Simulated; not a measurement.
# GaS/GaS (GaSe type bilayer): the gap up the ladder of methods, part 2 of 2

What gap does each level of theory give for GaS/GaS (GaSe type bilayer), and in what time?

Density functionals, hybrids and G0W0, plane waves, PAW. Known limits of the many-body steps: finite bands, screening cutoff and k mesh; no spin-orbit coupling in G0W0; d shells not analysed; screening cutoff under 40 eV in some runs.

So far. Step 3 (PBE+SOC on the 6×6×1 mesh): Over mesh and listed points the gap is 2.226 eV, from k = (0.067, 0.067, 0.000) to k = (0.500, 0.000, 0.000). The least direct gap found is 2.344 eV, at k = Γ. On the 6×6×1 mesh alone the same run gives 2.237 eV, so that mesh misses an edge of PBE+SOC: 2.237 − 2.226 = +0.011 eV. PBE+SOC against PBE: 2.226 − 2.227 = −0.001 eV, with the same mesh, set of files (read in its fully relativistic form for the spin-orbit run) and cutoff, and both edges at the same k points.

### 5. G0W0@PBE, 6×6×1 mesh, 507 empty bands, screening to 55 eV, PAW set soft_1 files

G0W0 replaces the xc potential by a self-energy built once from the orbitals of the start. Levels are corrected in the window of bands that the input names, at points of the mesh.

This step: G0W0 on PBE, plane waves, PAW; PAW set soft_1.

Input file input.yaml:

```yaml
crystal:
  lattice:
    - [3.5909812061, 0.0, 0.0]
    - [-1.795490603, 3.109880949, 0.0]
    - [0.0, 0.0, 49.1]
  atoms:
    - { symbol: Ga, position: [0.3333333333, 0.6666666667, 0.4404064274] }
    - { symbol: Ga, position: [0.3333333333, 0.6666666667, 0.3905247651] }
    - { symbol: S, position: [0.6666666667, 0.3333333333, 0.4626274404] }
    - { symbol: S, position: [0.6666666667, 0.3333333333, 0.3682742222] }
    - { symbol: Ga, position: [0.0, 0.0, 0.6094752349] }
    - { symbol: Ga, position: [0.0, 0.0, 0.5595935726] }
    - { symbol: S, position: [0.6666666667, 0.3333333333, 0.6317257778] }
    - { symbol: S, position: [0.6666666667, 0.3333333333, 0.5373725596] }
  periodic: [true, true, false]
kpoints:
  mp_grid: { grid: [6, 6, 1] }
hamiltonian:
  xc: pbe
  pseudopotentials: { kind: paw, paw: { folder: soft_1 } }
scf:
  occupations: { method: fixed }
  convergence: { dr2_threshold: 1.0e-10 }
gw:
  n_empty_bands: 507
  ecut_chi: 55.0
  qp_bands: [v2, c2]
  qp_kpoints: band_edges
  screening: { model: contour_deformation }
```

Launch:

```console
$ dft run input.yaml --threads 4 --pin off --max-ram 17510MiB --backend cpu --events-out ev --progress --plain --runs-dir out
```

Numbers of over 12 decimals in the logs are rounded to 6 here.

Log:

```text
[...]
Crystal: 8 atoms, lattice volume = 548.325 Å³
Basis set: ecut = 420 eV, 10533 PW (Γ)
Bands: 46, of which v1, the nominal top of the filled ones, is band 38 counted from 1 (37 counted from 0)
Symmetry: 12 space group operations
[...]
k-points: 7 of 36
[...]
1    40     -2.6332   -10.5174    -3.6346   -15.1821  0.7743    -1.5845    -1.6032  root
[...]
6    37     -7.6261   -15.8814     1.7959   -13.4343  0.7626    -8.2851    -8.2773  root
     6    38     -7.6225   -18.1349     2.6462   -14.9204  0.7369    -8.1984    -8.1909  root
     6    39     -3.5347    -7.3592    -3.2510   -11.0448  0.7883    -3.0974    -3.1001  root
     6    40     -3.5347    -7.3592    -3.2510   -11.0448  0.7883    -3.0974    -3.1001  root
[key lines of the parts left out:]
SCF converged after 13 iterations
Free energy (F): -18745.546978 eV
Fermi energy:    -6.051063 eV
```

Run time: 12 min. Hardware: 4 threads of Arm Neoverse N1, shared host; peak memory 4.4 GiB.

Numbers from this step:

- bands summed: 545
- plane waves in the screening matrix: 503
- G0W0 gap over the corrected points: 3.253 eV
- k of the valence top: 0, 0.1667, 0
- k of the conduction bottom: 0, -0.5, 0
- starting gap on the mesh: 2.238 eV
- Z at the valence top: 0.7645
- Z at the conduction bottom: 0.7900
- least direct G0W0 gap over the corrected points: 3.723 eV

Over all 7 irreducible mesh points the G0W0 gap is 3.253 eV, from k = (0.000, 0.167, 0.000) to k = (0.000, -0.500, 0.000). The PBE gap of this run on the mesh is 2.238 eV. The two states that bound the G0W0 gap lie that far apart at the start, so the correction of the gap is 3.253 − 2.238 = +1.015 eV.

### 6. All levels together

Each gap is the least one over the points named; times are wall times on shared hosts, not benchmarks. A G0W0 time includes the run's own self-consistent start. Runs with listed points see these and the mesh alone, so an edge that moves elsewhere is missed. Rows marked * are further runs, not shown as steps, whose inputs differ from the G0W0 step on the same start in the columns given; solver thresholds can differ too. Symmetry makes (0.500, 0.000, 0.000) and (0.000, -0.500, 0.000) one point.

| level | mesh | files, cutoff | bands summed, screening | points | gap (eV) | valence top | conduction bottom | least direct gap (eV) | time |
| --- | --- | --- | --- | --- | --- | --- | --- | --- | --- |
| PBE | 6×6×1 | soft_1 PAW, 420 eV | - | mesh and path | 2.227 | (0.067, 0.067, 0.000) | (0.500, 0.000, 0.000) | 2.346 | 18 s |
| PBE+SOC | 6×6×1 | soft_1 PAW, 420 eV | - | mesh and listed points | 2.226 | (0.067, 0.067, 0.000) | (0.500, 0.000, 0.000) | 2.344 | 76 s |
| HSE06 | 6×6×1 | soft_1 PAW, 420 eV | - | mesh and listed points | 2.973 | (0.067, 0.067, 0.000) | (0.500, 0.000, 0.000) | 3.347 | 6.1 min |
| G0W0@PBE* | 6×6×1 | soft_1 PAW, 420 eV | 242, 30 eV | all 7 irreducible mesh points | 3.155 | (0.000, 0.167, 0.000) | (0.000, -0.500, 0.000) | 3.700 | 3.3 min |
| G0W0@PBE | 6×6×1 | soft_1 PAW, 420 eV | 545, 55 eV | all 7 irreducible mesh points | 3.253 | (0.000, 0.167, 0.000) | (0.000, -0.500, 0.000) | 3.723 | 12 min |

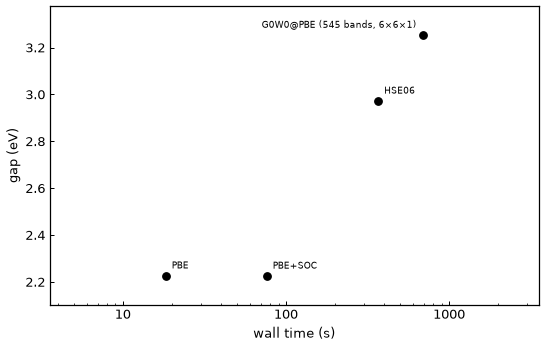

Gap against wall time for the runs shown as steps.

### 7. Results

```json
{
 "PBE, over mesh and path": "2.227 eV",
 "PBE+SOC, over mesh and listed points": "2.226 eV",
 "HSE06, over mesh and listed points": "2.973 eV",
 "G0W0@PBE (545 bands, 6×6×1), over all 7 irreducible mesh points": "3.253 eV",
 "known limits": "finite bands, screening cutoff and k mesh; no spin-orbit coupling in G0W0; d shells not analysed; screening cutoff under 40 eV in some runs"
}
```

The rows run from 2.226 eV (PBE+SOC) to 3.253 eV (G0W0@PBE (545 bands, 6×6×1)). They differ in bands and screening cutoff of G0W0 and the points over which the gap was sought as well as in level, so only pairs that share these are like for like. PBE+SOC against PBE: 2.226 − 2.227 = −0.001 eV, with the same mesh, set of files (read in its fully relativistic form for the spin-orbit run) and cutoff, and both edges at the same k points. The spin-orbit run sees mesh and listed points alone, so its gap is an upper bound: the coupling can move an edge off these points, and the change over the zone, its sign included where it is small, is not known. HSE06 against PBE: 2.973 − 2.227 = +0.746 eV, with the same mesh, files and cutoff, and both edges at the same k points. G0W0@PBE (545 bands, 6×6×1) moves the gap of its own start on the mesh by 3.253 − 2.238 = +1.015 eV, between the same two levels. Over mesh and path, PBE puts the valence top at k = (0.067, 0.067, 0.000), where no G0W0 correction was computed. The G0W0 gap over the whole zone is therefore not known from this run; at its settings it can only be equal to or under the 3.253 eV found, and no correction is carried over from another point. For the start itself the gap is 2.227 eV over mesh and path and 2.238 eV on the mesh of the G0W0 run. What spin-orbit coupling does to the G0W0 levels was not computed, so no sum with the G0W0 gap is formed. For G0W0@PBE: from 242 bands and 30 eV to 545 bands and 55 eV the gap moves by 3.253 − 3.155 = +0.098 eV; bands and screening cutoff rise together, so their parts are not told apart. Two runs can't test a law of convergence, so the limit is not known. The G0W0 runs are scalar-relativistic. One-shot GW is known to converge slowly in bands for compounds with shallow d shells. The cell holds Ga; the filling of the d shell and its place against the gap were not analysed here. No pair of G0W0 runs that differ in the mesh alone is shown (6×6×1 is a supercell whose nearest images lie 22 Å apart), so the error from the mesh is not known here. G0W0 is shown with one set of atomic data (soft_1 PAW), so the error from the files is not known here. A screening cutoff under 40 eV is crude: G0W0@PBE with 242 bands at 30 eV.

[Paths, hosts, dates, memory and timing lines, banners, echoed tables and standing remarks are left out of the program output.]

[Logs are printed without paths, hosts, clocks, repeated set-up lines and the standing remarks that a program may print on its own settings, such as how far it seeks lower states.]

[Runs of the session that timed out or met a known fault of the program may be left out.]

[Cells called generated may have been cut or substituted from an entry of the Crystallography Open Database or the Materials Project.]

[Hosts, paths, dates, database ids (printed as entryN), source tags and the programs' standing remarks are cut or masked in the printed files.]
